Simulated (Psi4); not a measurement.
**Single-point calculation, with input and output: CH5BClN**

CH5BClN, computed with BP86/6-31G*, RKS (Psi4 1.11).

The geometry comes from this level: PBE0-D4/def2-TZVP.

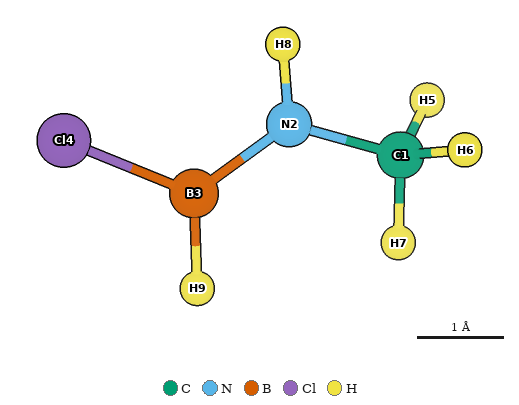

The structure as given in the input (ball-and-stick view, seen at a tilt; atoms are numbered from 1 in the order of the input). Bond lengths as drawn: B–Cl 1.77 Å, B–H 1.19 Å, B–N 1.38 Å, C–H 1.09 Å, C–N 1.44 Å and H–N 1.01 Å.

## The input (calc.in)
```
memory 1.6 GB

molecule {
  0 1
  C      0.96394930     0.91103696    -1.83945941
  N     -0.77081929    -0.42707810    -0.21108241
  B     -0.49340749    -0.78461429     2.35875615
  Cl    -2.82570747    -2.48404499     4.05308459
  H      1.71398160    -0.32200933    -3.31930394
  H      0.05272336     2.53015431    -2.74539411
  H      2.54489417     1.60607823    -0.71809593
  H     -2.30641074    -1.14422917    -1.08451382
  H      1.28803733     0.02683411     3.47369456
  units bohr
  symmetry c1
}

set globals {
  basis 6-31G*
  puream true
  scf_type pk
  dft_radial_points 75
  dft_spherical_points 302
}

energy('bp86')
```

Machine: 1 thread of AMD EPYC (Zen 3), 24 GiB of memory available, shared host.

Command:
```bash
psi4 -i calc.in -o calc.out -n 1
```

## The program's output
```
Psi4 1.11 release

   => Loading Basis Set <=

    Name: 6-31G*
    Role: ORBITAL
    Keyword: BASIS

         ---------------------------------------------------------
                                   SCF
                              RKS Reference
                        1 Threads,   1525 MiB Core
         ---------------------------------------------------------

  ==> Geometry <==

    Molecular point group: c1
    Full point group: C1

    Geometry (in Bohr), charge = 0, multiplicity = 1:

       Center              X                  Y                   Z               Mass
    ------------   -----------------  -----------------  -----------------  -----------------
         C            2.264271425744     2.051414603085    -3.634344304580    12.000000000000
         N            0.529502835744     0.713299543085    -2.005967304580    14.003074004430
         B            0.806914635744     0.355763353085     0.563871255420    11.009305360000
         CL          -1.525385344256    -1.343667346915     2.258199695420    34.968852682000
         H            3.014303725744     0.818368313085    -5.114188834580     1.007825032230
         H            1.353045485744     3.670531953085    -4.540279004580     1.007825032230
         H            3.845216295744     2.746455873085    -2.512980824580     1.007825032230
         H           -1.006088614256    -0.003851526915    -2.879398714580     1.007825032230
         H            2.588359455744     1.167211753085     1.678809665420     1.007825032230

  Running in c1 symmetry.

  Rotational constants: A =      1.30131  B =      0.07986  C =      0.07632 [cm^-1]
  Rotational constants: A =  39012.19455  B =   2394.18720  C =   2288.10196 [MHz]
  Nuclear repulsion =  139.526732650728775

  Charge       = 0
  Multiplicity = 1
  Electrons    = 40
  Nalpha       = 20
  Nbeta        = 20

  ==> Algorithm <==

  SCF Algorithm Type is PK.
  DIIS enabled.
  MOM disabled.
  Fractional occupation disabled.
  Guess Type is SAD.
  Energy threshold   = 1.00e-06
  Density threshold  = 1.00e-06
  Integral threshold = 1.00e-12

  ==> Primary Basis <==

  Basis Set: 6-31G*
    Blend: 6-31G*
    Number of shells: 36
    Number of basis functions: 70
    Number of Cartesian functions: 74
    Spherical Harmonics?: true
    Max angular momentum: 2

  ==> DFT Potential <==

   => LibXC <=

    Version 7.1.2

   => Composite Functional: BP86 <=

    BP86 GGA Exchange-Correlation Functional

    Deriv               =              1
    GGA                 =           TRUE
    Meta                =          FALSE

    Exchange Hybrid     =          FALSE
    MP2 Hybrid          =          FALSE

   => Exchange Functionals <=

    1.0000     XC_GGA_X_B88

   => Correlation Functionals <=

    1.0000     XC_GGA_C_P86

   => LibXC Density Thresholds  <==

    XC_GGA_C_P86:  1.00E-15
    XC_GGA_X_B88:  1.00E-15

   => Molecular Quadrature <=

    Radial Scheme          =       TREUTLER
    Pruning Scheme         =           NONE
    Nuclear Scheme         =       TREUTLER

    Blocking Scheme        =         OCTREE
    BS radius alpha        =              1
    Pruning alpha          =              1
    Radial Points          =             75
    Spherical Points       =            302
    Total Points           =         191758
    Total Blocks           =           1486
    Max Points             =            256
    Max Functions          =             69
    Weights Tolerance      =       1.00E-15

  ==> Integral Setup <==

  Using in-core PK algorithm.
   Calculation information:
      Number of atoms:                   9
      Number of AO shells:              36
      Number of primitives:             92
      Number of atomic orbitals:        74
      Number of basis functions:        70

      Integral cutoff                 1.00e-12
      Number of threads:                 1

  Performing in-core PK
  Using 6177710 doubles for integral storage.
  We computed 201397 shell quartets total.
  Whereas there are 222111 unique shell quartets.

  ==> DiskJK: Disk-Based J/K Matrices <==

    J tasked:                  Yes
    K tasked:                   No
    wK tasked:                  No
    Memory [MiB]:              812
    Schwarz Cutoff:          1E-12

  Cached 100.0% of DFT collocation blocks in 0.324 [GiB].

  Minimum eigenvalue in the overlap matrix is 9.2870731952E-03.
  Reciprocal condition number of the overlap matrix is 1.8797953987E-03.
    Using symmetric orthogonalization.

  ==> Pre-Iterations <==

  SCF Guess: Superposition of Atomic Densities via on-the-fly atomic UHF (no occupation information).

   -------------------------
    Irrep   Nso     Nmo
   -------------------------
     A         70      70
   -------------------------
    Total      70      70
   -------------------------

  ==> Iterations <==

                        Total Energy        Delta E     RMS |[F,P]|

   @RKS iter SAD:  -580.62579300284483   -5.80626e+02   0.00000e+00
   @RKS iter   1:  -580.66512330461569   -3.93303e-02   1.16867e-02 ADIIS/DIIS
   @RKS iter   2:  -579.87899242950118    7.86131e-01   2.02698e-02 ADIIS/DIIS
   @RKS iter   3:  -580.97239607384381   -1.09340e+00   3.48052e-03 ADIIS/DIIS
   @RKS iter   4:  -581.00354439130626   -3.11483e-02   1.18590e-03 ADIIS/DIIS
   @RKS iter   5:  -581.00667510462461   -3.13071e-03   3.53519e-04 ADIIS/DIIS
   @RKS iter   6:  -581.00701128474759   -3.36180e-04   6.95347e-05 DIIS
   @RKS iter   7:  -581.00702499266924   -1.37079e-05   1.10449e-05 DIIS
   @RKS iter   8:  -581.00702526653686   -2.73868e-07   5.04842e-06 DIIS
   @RKS iter   9:  -581.00702532915614   -6.26193e-08   1.25271e-06 DIIS
   @RKS iter  10:  -581.00702533346805   -4.31191e-09   1.50147e-07 DIIS
  Energy and wave function converged.

  ==> Post-Iterations <==

   Electrons on quadrature grid:
      Ntotal   =   40.0000154491 ; deviation = 1.545e-05

    Orbital Energies [Eh]
    ---------------------

    Doubly Occupied:

       1A   -100.697946     2A    -14.033881     3A     -9.943775
       4A     -9.163127     5A     -6.984851     6A     -6.978865
       7A     -6.977371     8A     -6.541535     9A     -0.836846
      10A     -0.743485    11A     -0.628278    12A     -0.498703
      13A     -0.439306    14A     -0.402501    15A     -0.386837
      16A     -0.349268    17A     -0.323031    18A     -0.298255
      19A     -0.258621    20A     -0.234939

    Virtual:

      21A     -0.014019    22A      0.053692    23A      0.085061
      24A      0.100268    25A      0.113030    26A      0.129893
      27A      0.149727    28A      0.199026    29A      0.244589
      30A      0.342175    31A      0.387888    32A      0.395571
      33A      0.421371    34A      0.442394    35A      0.443103
      36A      0.498575    37A      0.524443    38A      0.572062
      39A      0.626597    40A      0.632497    41A      0.707068
      42A      0.747400    43A      0.750744    44A      0.799201
      45A      0.808894    46A      0.830230    47A      0.839883
      48A      0.853284    49A      0.878407    50A      0.907110
      51A      0.945820    52A      1.014863    53A      1.100052
      54A      1.163968    55A      1.164085    56A      1.321052
      57A      1.372266    58A      1.476547    59A      1.625730
      60A      1.749849    61A      1.783917    62A      1.870898
      63A      1.882517    64A      2.002700    65A      2.138037
      66A      2.152657    67A      2.270150    68A      2.360029
      69A      2.573500    70A      2.691162

    Final Occupation by Irrep:
              A
    DOCC [    20 ]
    NA   [    20 ]
    NB   [    20 ]

  @RKS Final Energy:  -581.00702533346805

   => Energetics <=

    Nuclear Repulsion Energy =            139.5267326507287748
    One-Electron Energy =               -1074.4115213407967531
    Two-Electron Energy =                 400.5006245166025565
    DFT Exchange-Correlation Energy =     -46.6228611600026213
    Empirical Dispersion Energy =           0.0000000000000000
    VV10 Nonlocal Energy =                  0.0000000000000000
    Total Energy =                       -581.0070253334680501

Computation Completed

Properties will be evaluated at   0.000000,   0.000000,   0.000000 [a0]

Properties computed using the SCF density matrix

 Multipole Moments:

 ------------------------------------------------------------------------------------
     Multipole            Electronic (a.u.)      Nuclear  (a.u.)        Total (a.u.)
 ------------------------------------------------------------------------------------

 L = 1.  Multiply by 2.5417464519 to convert [e a0] to [Debye]
 Dipole X            :         -4.9165920            5.1900071            0.2734151
 Dipole Y            :         -4.2470253            4.6367727            0.3897473
 Dipole Z            :          6.8650201           -8.0071236           -1.1421035
 Magnitude           :                                                    1.2373597

 ------------------------------------------------------------------------------------

	total time  =          5 seconds =       0.08 minutes

    Psi4 run time: 0:00:05.02
```

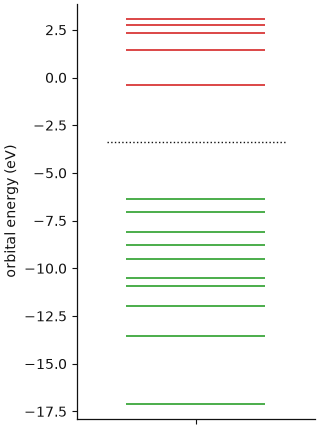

Orbital energies near the frontier; the dotted line parts filled from empty levels, and levels within 0.02 eV of each other stand side by side. Highest filled −6.39 eV, lowest empty −0.38 eV, 6.01 eV apart.

## Summary

| quantity | value |
| --- | --- |
| outcome | converged |
| total energy | −581.007025 hartree |
| basis functions | 70 |
| HOMO | −6.39 eV |
| LUMO | −0.38 eV |
| dipole moment | 3.15 D |
| wall time | 6.3 s |
| peak memory | 0.59 GiB |
